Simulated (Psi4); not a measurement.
# Single-point calculation, with input and output: BPH$_{6}$ (charge −1)

The run: single-point calculation of BPH$_{6}$, charge −1, multiplicity 2. Method and program: HF/def2-SVPD, UHF (Psi4 1.11).

The geometry is that of the parent species in another charge or spin state. The geometry comes from this level: PBE0-D4/def2-TZVP.

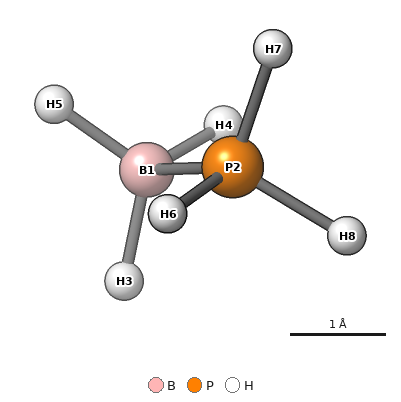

*The structure (ball-and-stick view, seen at a tilt; atoms are numbered from 1 in the order of the input).*

### Input file (bh6p_ase.py)
```python
import numpy as np
from ase.calculators.psi4 import Psi4
from ase import Atoms

atoms = Atoms(['B', 'P', 'H', 'H', 'H', 'H', 'H', 'H'], positions=[
    [-0.556100, 0.227200, -0.914000],
    [0.433900, -0.181600, 0.667700],
    [-1.693400, 0.343100, -0.520100],
    [-0.367800, -0.730200, -1.628000],
    [-0.055500, 1.254200, -1.309900],
    [0.418800, 0.755700, 1.718800],
    [1.823100, -0.380300, 0.547100],
    [0.089200, -1.345200, 1.382600],
])
calc = Psi4(atoms=atoms, method='scf', basis='def2-SVPD', memory='1600MB', num_threads=1, charge=-1, multiplicity=2, label='bh6p', reference='uhf')
calc.psi4.set_options({'puream': True, 'e_convergence': 1e-09, 'd_convergence': 1e-08, 'scf_type': 'pk', 'maxiter': 100})
atoms.calc = calc

print(f'energy: {atoms.get_potential_energy():.6f} eV')
```

Run on 1 thread of AMD EPYC (Zen 3), 24 GiB of memory available, shared host.

Launched with:
```bash
python bh6p_ase.py
```

### Log
```
=> Loading Basis Set <=

    Name: DEF2-SVPD
    Role: ORBITAL
    Keyword: BASIS

         ---------------------------------------------------------
                                   SCF
                              UHF Reference
                        1 Threads,   1525 MiB Core
         ---------------------------------------------------------

  ==> Geometry <==

    Molecular point group: c1
    Full point group: C1

    Geometry (in Angstrom), charge = -1, multiplicity = 2:

       Center              X                  Y                   Z               Mass
    ------------   -----------------  -----------------  -----------------  -----------------
         B           -0.712946045272     0.294387662975    -1.139081459616    11.009305360000
         P            0.277053954728    -0.114412337025     0.442618540384    30.973761998420
         H           -1.850246045272     0.410287662975    -0.745181459616     1.007825032230
         H           -0.524646045272    -0.663012337025    -1.853081459616     1.007825032230
         H           -0.212346045272     1.321387662975    -1.534981459616     1.007825032230
         H            0.261953954728     0.822887662975     1.493718540384     1.007825032230
         H            1.666253954728    -0.313112337025     0.322018540384     1.007825032230
         H           -0.067646045272    -1.278012337025     1.157518540384     1.007825032230

  Running in c1 symmetry.

  Rotational constants: A =      1.90682  B =      0.36014  C =      0.36014 [cm^-1]
  Rotational constants: A =  57165.03458  B =  10796.71002  C =  10796.69711 [MHz]
  Nuclear repulsion =   59.544517156228110

  Charge       = -1
  Multiplicity = 2
  Electrons    = 27
  Nalpha       = 14
  Nbeta        = 13

  ==> Algorithm <==

  SCF Algorithm Type is PK.
  DIIS enabled.
  MOM disabled.
  Fractional occupation disabled.
  Guess Type is SAD.
  Energy threshold   = 1.00e-09
  Density threshold  = 1.00e-08
  Integral threshold = 1.00e-12

  ==> Primary Basis <==

  Basis Set: DEF2-SVPD
    Blend: DEF2-SVPD
    Number of shells: 42
    Number of basis functions: 92
    Number of Cartesian functions: 96
    Spherical Harmonics?: true
    Max angular momentum: 2

  ==> Integral Setup <==

  Using in-core PK algorithm.
   Calculation information:
      Number of atoms:                   8
      Number of AO shells:              42
      Number of primitives:             70
      Number of atomic orbitals:        96
      Number of basis functions:        92

      Integral cutoff                 1.00e-12
      Number of threads:                 1

  Performing in-core PK
  Using 18305562 doubles for integral storage.
  We computed 406922 shell quartets total.
  Whereas there are 408156 unique shell quartets.

  ==> DiskJK: Disk-Based J/K Matrices <==

    J tasked:                  Yes
    K tasked:                  Yes
    wK tasked:                  No
    Memory [MiB]:             1144
    Schwarz Cutoff:          1E-12

  Minimum eigenvalue in the overlap matrix is 3.2457251085E-04.
  Reciprocal condition number of the overlap matrix is 3.8860809727E-05.
    Using symmetric orthogonalization.

  ==> Pre-Iterations <==

  SCF Guess: Superposition of Atomic Densities via on-the-fly atomic UHF (no occupation information).

   -------------------------
    Irrep   Nso     Nmo
   -------------------------
     A         92      92
   -------------------------
    Total      92      92
   -------------------------

  ==> Iterations <==

                        Total Energy        Delta E     RMS |[F,P]|

   @UHF iter SAD:  -368.31602655369397   -3.68316e+02   0.00000e+00
   @UHF iter   1:  -368.53859982766409   -2.22573e-01   3.82332e-03 DIIS/ADIIS
   @UHF iter   2:  -368.64997459170166   -1.11375e-01   1.75637e-03 DIIS/ADIIS
   @UHF iter   3:  -368.67264359775032   -2.26690e-02   4.15984e-04 DIIS/ADIIS
   @UHF iter   4:  -368.67706616775763   -4.42257e-03   1.24318e-04 DIIS/ADIIS
   @UHF iter   5:  -368.67790808694633   -8.41919e-04   7.47126e-05 DIIS
   @UHF iter   6:  -368.67847399735024   -5.65910e-04   5.43890e-05 DIIS
   @UHF iter   7:  -368.67903717438406   -5.63177e-04   3.31543e-05 DIIS
   @UHF iter   8:  -368.67926512548422   -2.27951e-04   1.75736e-05 DIIS
   @UHF iter   9:  -368.67930766369028   -4.25382e-05   9.66545e-06 DIIS
   @UHF iter  10:  -368.67932191309131   -1.42494e-05   3.92863e-06 DIIS
   @UHF iter  11:  -368.67932373003316   -1.81694e-06   1.07297e-06 DIIS
   @UHF iter  12:  -368.67932381417893   -8.41458e-08   2.78467e-07 DIIS
   @UHF iter  13:  -368.67932381726052   -3.08160e-09   1.00435e-07 DIIS
   @UHF iter  14:  -368.67932381744902   -1.88493e-10   4.70772e-08 DIIS
   @UHF iter  15:  -368.67932381752695   -7.79323e-11   2.03751e-08 DIIS
   @UHF iter  16:  -368.67932381754196   -1.50067e-11   7.49497e-09 DIIS
  Energy and wave function converged.

  ==> Post-Iterations <==

   @Spin Contamination Metric:   1.747226160E-03
   @S^2 Expected:                7.500000000E-01
   @S^2 Observed:                7.517472262E-01
   @S   Expected:                5.000000000E-01
   @S   Observed:                5.000000000E-01

    Orbital Energies [Eh]
    ---------------------

    Alpha Occupied:

       1A    -79.802464     2A     -7.375731     3A     -7.370601
       4A     -5.268977     5A     -5.268976     6A     -5.268373
       7A     -0.752599     8A     -0.530434     9A     -0.408650
      10A     -0.408624    11A     -0.279536    12A     -0.278253
      13A     -0.278238    14A      0.074171

    Alpha Virtual:

      15A      0.216337    16A      0.287864    17A      0.287873
      18A      0.317554    19A      0.317563    20A      0.321634
      21A      0.338978    22A      0.338983    23A      0.357863
      24A      0.357873    25A      0.359280    26A      0.403733
      27A      0.403748    28A      0.456182    29A      0.484802
      30A      0.507410    31A      0.520433    32A      0.520460
      33A      0.526692    34A      0.558820    35A      0.558835
      36A      0.573326    37A      0.577323    38A      0.577346
      39A      0.594473    40A      0.621301    41A      0.621330
      42A      0.622772    43A      0.681404    44A      0.681413
      45A      0.695057    46A      0.716606    47A      0.753101
      48A      0.753111    49A      0.756831    50A      0.756844
      51A      0.823268    52A      0.984673    53A      0.984679
      54A      0.994400    55A      1.021945    56A      1.021979
      57A      1.069828    58A      1.122989    59A      1.150361
      60A      1.150389    61A      1.260005    62A      1.287315
      63A      1.287336    64A      1.392069    65A      1.392124
      66A      1.428301    67A      1.505651    68A      1.505784
      69A      1.576163    70A      1.664861    71A      1.664920
      72A      1.955251    73A      1.995475    74A      1.995498
      75A      2.065764    76A      2.065798    77A      2.081336
      78A      2.093064    79A      2.220575    80A      2.220609
      81A      2.283558    82A      2.395738    83A      2.414156
      84A      2.414333    85A      2.635732    86A      2.679986
      87A      2.680026    88A      2.777756    89A      2.777790
      90A      3.071056    91A      3.148508    92A      3.148572

    Beta Occupied:

       1A    -79.800776     2A     -7.374411     3A     -7.367527
       4A     -5.267975     5A     -5.267974     6A     -5.265290
       7A     -0.742745     8A     -0.525129     9A     -0.406841
      10A     -0.406815    11A     -0.278282    12A     -0.278268
      13A     -0.274665

    Beta Virtual:

      14A      0.216919    15A      0.251875    16A      0.304821
      17A      0.304829    18A      0.332276    19A      0.332299
      20A      0.333492    21A      0.363844    22A      0.363850
      23A      0.369204    24A      0.369207    25A      0.373173
      26A      0.413266    27A      0.413279    28A      0.463747
      29A      0.495742    30A      0.515497    31A      0.526299
      32A      0.526327    33A      0.538545    34A      0.564047
      35A      0.564063    36A      0.584234    37A      0.585480
      38A      0.585503    39A      0.607165    40A      0.627396
      41A      0.628449    42A      0.628473    43A      0.685778
      44A      0.685786    45A      0.701661    46A      0.721468
      47A      0.757370    48A      0.757375    49A      0.760702
      50A      0.760718    51A      0.827157    52A      0.986689
      53A      0.986695    54A      0.998818    55A      1.027703
      56A      1.027736    57A      1.072355    58A      1.128682
      59A      1.154225    60A      1.154254    61A      1.263278
      62A      1.289998    63A      1.290019    64A      1.394608
      65A      1.394662    66A      1.434180    67A      1.507963
      68A      1.508098    69A      1.579890    70A      1.667373
      71A      1.667432    72A      1.955352    73A      1.995967
      74A      1.995989    75A      2.066669    76A      2.066704
      77A      2.081254    78A      2.094546    79A      2.220673
      80A      2.220707    81A      2.284000    82A      2.396436
      83A      2.414282    84A      2.414460    85A      2.638482
      86A      2.680410    87A      2.680449    88A      2.778984
      89A      2.779019    90A      3.071559    91A      3.148704
      92A      3.148769

    Final Occupation by Irrep:
              A
    DOCC [    13 ]
    SOCC [     1 ]
    NA   [    14 ]
    NB   [    13 ]

  @UHF Final Energy:  -368.67932381754196

   => Energetics <=

    Nuclear Repulsion Energy =             59.5445171562281104
    One-Electron Energy =                -629.9736974891964110
    Two-Electron Energy =                 201.7498565154263019
    Total Energy =                       -368.6793238175419560

  UHF NO Occupations:
  HONO-2 :   12  A 1.9997540
  HONO-1 :   13  A 1.9997527
  HONO-0 :   14  A 1.0000000
  LUNO+0 :   15  A 0.0002473
  LUNO+1 :   16  A 0.0002460
  LUNO+2 :   17  A 0.0002458
  LUNO+3 :   18  A 0.0000738

Computation Completed

Properties will be evaluated at   0.000000,   0.000000,   0.000000 [a0]

Properties computed using the SCF density matrix

 Multipole Moments:

 ------------------------------------------------------------------------------------
     Multipole            Electronic (a.u.)      Nuclear  (a.u.)        Total (a.u.)
 ------------------------------------------------------------------------------------

 L = 1.  Multiply by 2.5417464519 to convert [e a0] to [Debye]
 Dipole X            :          1.1215916           -0.2562415            0.8653501
 Dipole Y            :         -0.4633600            0.1061634           -0.3571966
 Dipole Z            :          1.7912659           -0.4084037            1.3828621
 Magnitude           :                                                    1.6699485

 ------------------------------------------------------------------------------------

	total time  =          2 seconds =       0.03 minutes
```

### Standard output
```
energy: -10032.275400 eV
```

### Key numbers

| quantity | value |
| --- | --- |
| outcome | converged |
| total energy | −368.679324 hartree |
| basis functions | 92 |
| ⟨S²⟩ | 0.752 |
| wall time | 4.8 s |
| peak memory | 0.33 GiB |

Further notes kept with the run: unbound anion.
